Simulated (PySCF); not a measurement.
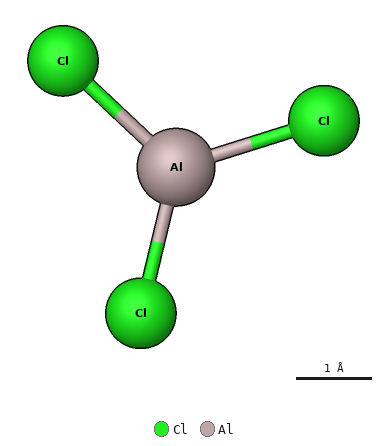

Figure 1. The starting structure (ball-and-stick view, seen on its broad side). Sticks mark near contacts. Bond lengths as drawn: Al–Cl 2.03 to 2.10 Å.

## Run report: AlCl3 (charge +1), geometry relaxation (part 1 of 2)

- system: AlCl3, charge +1, multiplicity 2
- method: HF/3-21G, UHF (PySCF 2.14.0)

The atoms were displaced at random from an optimised geometry. The geometry is that of the parent species in another charge or spin state.

Input (run.py)
```python
import numpy
from pyscf import gto, symm
from pyscf.hessian import thermo
from pyscf.geomopt.geometric_solver import kernel as optimise

system = gto.M(
    atom=[
    ('Cl', (-1.159588, -0.076987, 1.739021)),
    ('Al', (-0.037529, 0.010173, -0.028959)),
    ('Cl', (1.739786, -1.095514, -0.166251)),
    ('Cl', (-0.578651, 1.239706, -1.550147)),
],
    charge=1,
    max_memory=1860,
    basis='3-21g',
    spin=1,
    verbose=3,
)

myscf = system.UHF()
myscf.conv_tol = 1e-10
myscf = myscf.newton()
converged, mol_eq = optimise(myscf, maxsteps=80)
print('converged:', converged)
print(mol_eq.tostring())

myscf.reset(mol_eq)
system = mol_eq
myscf.kernel()
e_final = myscf.e_tot
print(f'total energy: {e_final:.8f} hartree')
hess = myscf.Hessian().kernel()
modes = thermo.harmonic_analysis(system, hess)
print('frequencies (1/cm)', numpy.round(modes['freq_wavenumber'], 1))
symm.geom.TOLERANCE = 1e-3  # for the symmetry number
th = thermo.thermo(myscf, modes['freq_au'], 298.15, 101325)
thermo.dump_thermo(system, th)
```

Launched with:
```bash
OMP_NUM_THREADS=1 python run.py
```

What the program printed
```
[file] SyntaxWarning: invalid escape sequence '\W'
  S = {(paw_set(r)[0], bool(re.search(r"spin_orbit\W+true|paw_fr", str((r.get("files") or {}).get("input") or "")) or re.search("(?i)spin.orbit\W+(value\W+)?(true|yes)|value\W+spin-orbit", json.dumps(r.get("inputs"), default=str)))) for r in records}

#|     Arguments passed to driver run_optimizer():      |#
customengine              <pyscf.geomopt.geometric_solver.PySCFEngine object>
maxiter                   80
----------------------------------------------------------
Custom engine selected.
Bonds will be generated from interatomic distances less than 1.20 times sum of covalent radii
12 internal coordinates being used (instead of 12 Cartesians)
Internal coordinate system (atoms numbered from 1):
Distance 1-2
Distance 2-3
Distance 2-4
Angle 1-2-4
Angle 3-2-4
Out-of-Plane 2-1-3-4
Translation-X 1-4
Translation-Y 1-4
Translation-Z 1-4
Rotation-A 1-4
Rotation-B 1-4
Rotation-C 1-4
<class 'geometric.internal.Distance'> : 3
<class 'geometric.internal.Angle'> : 2
<class 'geometric.internal.OutOfPlane'> : 1
<class 'geometric.internal.TranslationX'> : 1
<class 'geometric.internal.TranslationY'> : 1
<class 'geometric.internal.TranslationZ'> : 1
<class 'geometric.internal.RotationA'> : 1
<class 'geometric.internal.RotationB'> : 1
<class 'geometric.internal.RotationC'> : 1
> ===== Optimization Info: ====
> Job type: Energy minimization
> Maximum number of optimization cycles: 80
> Initial / maximum trust radius (Angstrom): 0.100 / 0.300
> Convergence Criteria:
> Will converge when all 5 criteria are reached:
>  |Delta-E| < 1.00e-06
>  RMS-Grad  < 3.00e-04
>  Max-Grad  < 4.50e-04
>  RMS-Disp  < 1.20e-03
>  Max-Disp  < 1.80e-03
> === End Optimization Info ===

Geometry optimization cycle 1
Cartesian coordinates (Angstrom)
 Atom        New coordinates             dX        dY        dZ
  Cl  -1.159588  -0.076987   1.739021    0.000000  0.000000  0.000000
  Al  -0.037529   0.010173  -0.028959    0.000000  0.000000  0.000000
  Cl   1.739786  -1.095514  -0.166251   -0.000000  0.000000  0.000000
  Cl  -0.578651   1.239706  -1.550147    0.000000  0.000000  0.000000

WARN: Mole.unit (angstrom) is changed to Bohr

WARN: HOMO -0.450628369902267 >= LUMO -0.450628369902267

converged SCF energy = -1612.25054087984  <S^2> = 0.75261331  2S+1 = 2.0026116
--------------- SecondOrderUHF_Scanner gradients ---------------
         x                y                z
0 Cl    -0.0004450400     0.0080783259    -0.0134171053
1 Al     0.0682095140    -0.0311299249    -0.0290449491
2 Cl    -0.0708853477     0.0447677516     0.0052275443
3 Cl     0.0031208737    -0.0217161526     0.0372345101
----------------------------------------------
cycle 1: E = -1612.25054088  dE = -1612.25  norm(grad) = 0.125039
Step    0 : Gradient = 6.252e-02/8.400e-02 (rms/max) Energy = -1612.2505408798
Hessian Eigenvalues: 4.50000e-02 5.00000e-02 5.00000e-02 ... 2.54397e-01 2.55831e-01 3.14263e-01

Geometry optimization cycle 2
Cartesian coordinates (Angstrom)
 Atom        New coordinates             dX        dY        dZ
  Cl  -1.113361  -0.144496   1.796028    0.046227 -0.067509  0.057007
  Al  -0.094931   0.073269  -0.042917   -0.057402  0.063096 -0.013958
  Cl   1.766046  -1.149419  -0.105113    0.026260 -0.053905  0.061138
  Cl  -0.593736   1.298025  -1.654334   -0.015085  0.058319 -0.104187
converged SCF energy = -1612.27311578017  <S^2> = 0.75211679  2S+1 = 2.0021157
--------------- SecondOrderUHF_Scanner gradients ---------------
         x                y                z
0 Cl    -0.0028316088     0.0050555000    -0.0048797545
1 Al     0.0419359885    -0.0236598991    -0.0113609769
2 Cl    -0.0359943828     0.0234116317     0.0021927041
3 Cl    -0.0031099970    -0.0048072326     0.0140480274
----------------------------------------------
cycle 2: E = -1612.27311578  dE = -0.0225749  norm(grad) = 0.0677017
Step    1 : Displace = 9.904e-02/1.203e-01 (rms/max) Trust = 1.000e-01 (=) Grad = 3.385e-02/4.947e-02 (rms/max) E (change) = -1612.2731157802 (-2.257e-02) Quality = 1.174
Hessian Eigenvalues: 4.49893e-02 5.00000e-02 5.00000e-02 ... 2.54624e-01 2.59311e-01 3.26047e-01

Geometry optimization cycle 3
Cartesian coordinates (Angstrom)
 Atom        New coordinates             dX        dY        dZ
  Cl  -1.051244  -0.234927   1.847247    0.062117 -0.090431  0.051219
  Al  -0.165776   0.179027  -0.036696   -0.070845  0.105759  0.006221
  Cl   1.765200  -1.193619  -0.052597   -0.000846 -0.044200  0.052516
  Cl  -0.584161   1.326897  -1.764291    0.009574  0.028872 -0.109957
converged SCF energy = -1612.28468399011  <S^2> = 0.75208374  2S+1 = 2.0020827
--------------- SecondOrderUHF_Scanner gradients ---------------
         x                y                z
0 Cl    -0.0023605949     0.0010090587    -0.0001090129
1 Al     0.0219062678    -0.0124135587    -0.0027506558
2 Cl    -0.0147600614     0.0091127847     0.0021942101
3 Cl    -0.0047856116     0.0022917153     0.0006654586
----------------------------------------------
cycle 3: E = -1612.28468399  dE = -0.0115682  norm(grad) = 0.0313443
Step    2 : Displace = 1.103e-01/1.274e-01 (rms/max) Trust = 1.414e-01 (+) Grad = 1.567e-02/2.533e-02 (rms/max) E (change) = -1612.2846839901 (-1.157e-02) Quality = 1.331
Hessian Eigenvalues: 4.56859e-02 5.00000e-02 5.00000e-02 ... 2.55275e-01 2.64874e-01 3.38871e-01

Geometry optimization cycle 4
Cartesian coordinates (Angstrom)
 Atom        New coordinates             dX        dY        dZ
  Cl  -1.010302  -0.245720   1.898572    0.040942 -0.010793  0.051324
  Al  -0.298611   0.147199  -0.062473   -0.132836 -0.031829 -0.025778
  Cl   1.795585  -1.172306  -0.044656    0.030385  0.021313  0.007941
  Cl  -0.522653   1.348206  -1.797778    0.061508  0.021309 -0.033487
converged SCF energy = -1612.28818415635  <S^2> = 0.7521074  2S+1 = 2.0021063
--------------- SecondOrderUHF_Scanner gradients ---------------
         x                y                z
0 Cl    -0.0000686051     0.0010968480     0.0021612591
1 Al     0.0081212578    -0.0091615071    -0.0025663586
2 Cl    -0.0057545431     0.0032126467     0.0023204022
3 Cl    -0.0022981095     0.0048520124    -0.0019153026
----------------------------------------------
cycle 4: E = -1612.28818416  dE = -0.00350017  norm(grad) = 0.0156098
Step    3 : Displace = 8.713e-02/1.381e-01 (rms/max) Trust = 2.000e-01 (+) Grad = 7.805e-03/1.251e-02 (rms/max) E (change) = -1612.2881841563 (-3.500e-03) Quality = 1.207
Hessian Eigenvalues: 3.35509e-02 5.00000e-02 5.00000e-02 ... 2.55890e-01 2.68394e-01 3.39287e-01

Geometry optimization cycle 5
Cartesian coordinates (Angstrom)
 Atom        New coordinates             dX        dY        dZ
  Cl  -1.039335  -0.333955   1.913933   -0.029033 -0.088234  0.015362
  Al  -0.293690   0.377137   0.062485    0.004921  0.229938  0.124959
  Cl   1.775322  -1.213801  -0.120017   -0.020263 -0.041495 -0.075361
  Cl  -0.478279   1.247996  -1.862738    0.044374 -0.100209 -0.064959
converged SCF energy = -1612.2888313534  <S^2> = 0.75209138  2S+1 = 2.0020903
--------------- SecondOrderUHF_Scanner gradients ---------------
         x                y                z
0 Cl    -0.0008261075    -0.0036032237     0.0004315380
1 Al     0.0031742224     0.0054738193     0.0034770436
2 Cl    -0.0004498726    -0.0015007222     0.0008020871
3 Cl    -0.0018982423    -0.0003698734    -0.0047106687
----------------------------------------------
cycle 5: E = -1612.28883135  dE = -0.000647197  norm(grad) = 0.00974723
Step    4 : Displace = 1.581e-01/2.573e-01 (rms/max) Trust = 2.828e-01 (+) Grad = 4.874e-03/7.220e-03 (rms/max) E (change) = -1612.2888313534 (-6.472e-04) Quality = 0.223
Hessian Eigenvalues: 3.42344e-02 5.00000e-02 5.00000e-02 ... 2.58233e-01 2.62312e-01 3.32954e-01

Geometry optimization cycle 6
Cartesian coordinates (Angstrom)
 Atom        New coordinates             dX        dY        dZ
  Cl  -1.088442  -0.273067   1.941003   -0.049107  0.060888  0.027070
  Al  -0.323353   0.281452   0.047225   -0.029663 -0.095685 -0.015260
  Cl   1.828942  -1.186599  -0.166796    0.053619  0.027202 -0.046779
  Cl  -0.453129   1.255591  -1.827768    0.025150  0.007595  0.034970
converged SCF energy = -1612.2901504724  <S^2> = 0.75211708  2S+1 = 2.002116
--------------- SecondOrderUHF_Scanner gradients ---------------
         x                y                z
0 Cl    -0.0015846271    -0.0010378474     0.0013453151
1 Al     0.0016166163     0.0016918421     0.0011232204
2 Cl     0.0011372174    -0.0012307550    -0.0001503662
3 Cl    -0.0011692066     0.0005767604    -0.0023181692
----------------------------------------------
cycle 6: E = -1612.29015047  dE = -0.00131912  norm(grad) = 0.00469464
Step    5 : Displace = 7.828e-02/9.886e-02 (rms/max) Trust = 7.906e-02 (-) Grad = 2.347e-03/2.660e-03 (rms/max) E (change) = -1612.2901504724 (-1.319e-03) Quality = 0.784
Hessian Eigenvalues: 3.42695e-02 5.00000e-02 5.00000e-02 ... 2.59193e-01 3.18612e-01 3.42327e-01

Geometry optimization cycle 7
Cartesian coordinates (Angstrom)
 Atom        New coordinates             dX        dY        dZ
  Cl  -1.076252  -0.266591   1.941683    0.012190  0.006475  0.000680
  Al  -0.341748   0.255886   0.032141   -0.018395 -0.025566 -0.015084
  Cl   1.828236  -1.175466  -0.158301   -0.000706  0.011133  0.008495
  Cl  -0.446217   1.263549  -1.821859    0.006911  0.007958  0.005909
converged SCF energy = -1612.29033832851  <S^2> = 0.75210076  2S+1 = 2.0020997
--------------- SecondOrderUHF_Scanner gradients ---------------
         x                y                z
0 Cl    -0.0004607271    -0.0001685799     0.0000285096
1 Al     0.0002642324     0.0005874991     0.0006907116
2 Cl     0.0008586815    -0.0008016158     0.0000571255
3 Cl    -0.0006621867     0.0003826966    -0.0007763468
----------------------------------------------
cycle 7: E = -1612.29033833  dE = -0.000187856  norm(grad) = 0.00192468
Step    6 : Displace = 2.063e-02/3.379e-02 (rms/max) Trust = 1.118e-01 (+) Grad = 9.623e-04/1.176e-03 (rms/max) E (change) = -1612.2903383285 (-1.879e-04) Quality = 1.383
Hessian Eigenvalues: 3.42877e-02 5.00000e-02 5.00000e-02 ... 2.67834e-01 3.12300e-01 3.42661e-01

Geometry optimization cycle 8
Cartesian coordinates (Angstrom)
 Atom        New coordinates             dX        dY        dZ
  Cl  -1.068223  -0.264112   1.944572    0.008029  0.002479  0.002889
  Al  -0.355727   0.241058   0.023538   -0.013979 -0.014829 -0.008603
  Cl   1.825074  -1.165346  -0.155232   -0.003162  0.010120  0.003069
  Cl  -0.437106   1.265779  -1.819214    0.009112  0.002230  0.002645
converged SCF energy = -1612.29037764497  <S^2> = 0.75208665  2S+1 = 2.0020856
--------------- SecondOrderUHF_Scanner gradients ---------------
         x                y                z
0 Cl     0.0000875942     0.0001524383    -0.0002388311
1 Al    -0.0004308204     0.0001528586    -0.0001230760
2 Cl     0.0005611031    -0.0004301516     0.0001451805
3 Cl    -0.0002178768     0.0001248547     0.0002167265
----------------------------------------------
cycle 8: E = -1612.29037764  dE = -3.93165e-05  norm(grad) = 0.000971104
Step    7 : Displace = 1.382e-02/2.139e-02 (rms/max) Trust = 1.581e-01 (+) Grad = 4.856e-04/7.218e-04 (rms/max) E (change) = -1612.2903776450 (-3.932e-05) Quality = 1.053
Hessian Eigenvalues: 3.42092e-02 5.00000e-02 5.00000e-02 ... 2.74326e-01 3.20366e-01 3.42767e-01
```

The PySCF run behind this (4 atoms in its input) took 21 s of wall time on one thread of Arm Neoverse V1. The host was shared, so the time is rough.
